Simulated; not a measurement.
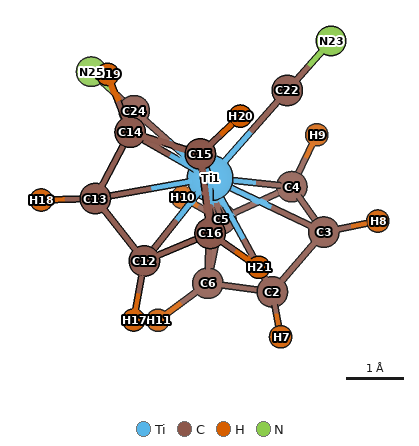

**Figure 1.** The input geometry of run A (ball-and-stick view, seen at a tilt; atoms are numbered from 1 in the order of the input). Sticks mark near contacts. Bond lengths as drawn: C–C 1.42 to 1.43 Å, C–H 1.09 to 1.10 Å, C–N 1.18 Å and C–Ti 2.10 to 2.39 Å.

**Two runs on C12H10N2Ti**

System: C12H10N2Ti (TiCp2(CN)2), multiplicity 3.
Method of run A: UKS PBE0-D4/def2-TZVP.

The geometry comes from this level: PBE-D4/def2-SVP. Text and figures count atoms from 1; the logs count them from 0 in places.

The input, run A:
```yaml
crystal:
  periodic: [false, false, false]
  atoms:
    - {symbol: Ti, position_ang: [0.305501, 0.034358, -0.000036]}
    - {symbol: C, position_ang: [-1.529523, 0.281117, 1.460977]}
    - {symbol: C, position_ang: [-0.523980, 1.174164, 1.917024]}
    - {symbol: C, position_ang: [0.599226, 0.397395, 2.337523]}
    - {symbol: C, position_ang: [0.281040, -0.976430, 2.152704]}
    - {symbol: C, position_ang: [-1.026066, -1.052772, 1.585848]}
    - {symbol: H, position_ang: [-2.517834, 0.564234, 1.080469]}
    - {symbol: H, position_ang: [-0.576719, 2.269426, 1.914370]}
    - {symbol: H, position_ang: [1.552796, 0.795832, 2.702681]}
    - {symbol: H, position_ang: [0.933032, -1.824624, 2.385513]}
    - {symbol: H, position_ang: [-1.557389, -1.975109, 1.321927]}
    - {symbol: C, position_ang: [-1.412809, -0.647868, -1.460668]}
    - {symbol: C, position_ang: [-0.218792, -1.256241, -1.930520]}
    - {symbol: C, position_ang: [0.672675, -0.219075, -2.342970]}
    - {symbol: C, position_ang: [0.021875, 1.029772, -2.142377]}
    - {symbol: C, position_ang: [-1.259739, 0.771221, -1.572810]}
    - {symbol: H, position_ang: [-2.297245, -1.173206, -1.081733]}
    - {symbol: H, position_ang: [0.003286, -2.329872, -1.941834]}
    - {symbol: H, position_ang: [1.694983, -0.361981, -2.711834]}
    - {symbol: H, position_ang: [0.441155, 2.016277, -2.365663]}
    - {symbol: H, position_ang: [-2.004348, 1.528509, -1.299732]}
    - {symbol: C, position_ang: [1.530393, 1.735193, -0.001538]}
    - {symbol: N, position_ang: [2.231574, 2.685335, 0.023004]}
    - {symbol: C, position_ang: [1.879403, -1.349532, -0.001016]}
    - {symbol: N, position_ang: [2.777486, -2.116111, -0.029290]}
basis:
  gaussian: {orbitals: def2-TZVP, fitting: {mean_field: def2-universal-jkfit}}
magnetization: {spin_polarized: true, initial_magnetization: 2}
hamiltonian: {xc: pbe0, dispersion: d4}
scf: {omitted_lower_state_checks: [starts]}
output: {orbitals: {seedname: orbitals}}
```

Command:
```bash
dft run in.yaml --threads 2 --pin off --events-out ev --progress --plain --max-ram 32768MiB --backend cuda --devices 0, --max-vram 18GiB
```

Hardware: 2 CPU threads, shared host.

Output (run A):
```
Functional definition: PBE0
  parameter a = 0.25
  parameter kappa = 0.804
  parameter beta = 0.06672455060314922
  exchange = (1 - a)*pbe_x(kappa = kappa, mu = beta*pi^2/3) + a*exact_x
  correlation = pbe_c(beta = beta)
these checks for a lower state are left out or cut short: starts
1498 factors; integrals over basis functions are off by at most 4.2e-1 eV
mean field evaluation 1: about -38661.8276 eV, gradient 6.6e1 eV
mean field evaluation 2: about -38619.5899 eV, gradient 1.3e2 eV
mean field evaluation 4: about -38679.2959 eV, gradient 2.6e1 eV
mean field evaluation 8: about -38681.8731 eV, gradient 4.9e-1 eV
mean field evaluation 16: about -38681.8720 eV, gradient 6.5e-3 eV
mean field evaluation 32: about -38681.8720 eV, gradient 1.1e-4 eV
mean field -38681.87202898 eV, -1421.5325775504 hartree, gradient 1.4e-5 eV, S^2 2.021341; 0 other end points of the search recorded, 0 dependent functions left out
reference -38681.87207122 eV, -1421.5325791027 hartree; 60, 58 occupied and 479, 481 virtual orbitals, 1498 factors
Total energy: -38682.70032304 eV, -1421.5630167958 hartree
Checks for a lower state left out: starts
```

The input of run B differs as follows (lines with − go, lines with + come):
```diff
-magnetization: {spin_polarized: true, initial_magnetization: 2}
+total_charge: 1
+magnetization: {spin_polarized: true, initial_magnetization: 1}
```

What does this change do to the results?

The two differ by one electron: at this geometry, removing it changes the energy by 6.76 eV. The HOMO goes from −5.51 to −12.14 eV. The LUMO goes from −6.03 to −10.54 eV. Where the LUMO lies below the HOMO, the two belong to different spins, or the levels aren't filled from the bottom.

Output (run B):
```
Functional definition: PBE0
  parameter a = 0.25
  parameter kappa = 0.804
  parameter beta = 0.06672455060314922
  exchange = (1 - a)*pbe_x(kappa = kappa, mu = beta*pi^2/3) + a*exact_x
  correlation = pbe_c(beta = beta)
these checks for a lower state are left out or cut short: starts
1498 factors; integrals over basis functions are off by at most 4.2e-1 eV
mean field evaluation 1: about -38651.4981 eV, gradient 7.2e1 eV
mean field evaluation 2: about -38501.1080 eV, gradient 2.5e2 eV
mean field evaluation 4: about -38664.0437 eV, gradient 5.7e1 eV
mean field evaluation 8: about -38675.1602 eV, gradient 6.0e-1 eV
mean field evaluation 16: about -38675.1590 eV, gradient 5.2e-3 eV
mean field evaluation 32: about -38675.1590 eV, gradient 2.0e-4 eV
mean field -38675.15896019 eV, -1421.2858768229 hartree, gradient 1.1e-5 eV, S^2 0.767531; 0 other end points of the search recorded, 0 dependent functions left out
reference -38675.15900279 eV, -1421.2858783881 hartree; 59, 58 occupied and 480, 481 virtual orbitals, 1498 factors
Total energy: -38675.94379212 eV, -1421.3147188641 hartree
Checks for a lower state left out: starts
```

The two runs side by side:

```tsv
quantity	run A	run B
outcome	converged	converged
total energy (hartree)	−1421.563017	−1421.314719
HOMO (eV)	−5.51	−12.14
LUMO (eV)	−6.03	−10.54
⟨S²⟩	2.021	0.768
basis functions	539	539
wall time (shared host)	16 s	20 s
```

Hardware used for the timed runs behind this: one NVIDIA H100 GPU, with 2 threads of AMD EPYC 7R13. The machines and some GPUs were shared with other jobs. The program was a development build.
